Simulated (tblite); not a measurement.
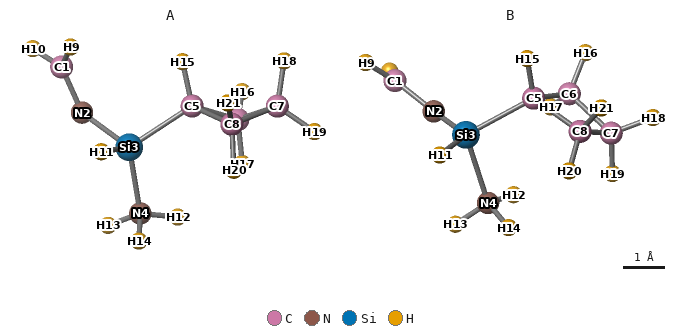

Two geometries of C$_{5}$H$_{13}$N$_{2}$Si (charge +1), drawn at one scale. One is the start of a relaxation, the other its converged end. The picture is a ball-and-stick view, seen at a tilt.

Level of theory: GFN2-xTB geometry optimisation, gas phase (tblite). 

**Which geometry has the lower energy?**

Structure B is the relaxed one. The largest moves after the best rigid fit, 1.68 Å, are those of H17 and H19. Largest moves by element: H 1.68 Å, C 0.76 Å, Si 0.52 Å, N 0.43 Å. Some distances before and after: Si3–N4 1.773 → 1.927 Å, N2–Si3 1.797 → 1.700 Å, Si3–C5 1.841 → 1.889 Å, N4–H14 1.061 → 1.018 Å. Bond angles that change, for instance: C1–N2–Si3 119.3° → 140.5°, N2–Si3–H11 106.0° → 126.4°, N2–Si3–N4 107.1° → 94.4°. Among other motions, torsion angles change about C7–C8 by about 40°, C5–C8 by about 40°, C6–C7 by about 40°. Over 164 geometry steps the energy falls by 1.155 eV. The run took 3.5 s on 1 thread of AMD EPYC 7571 (shared host).
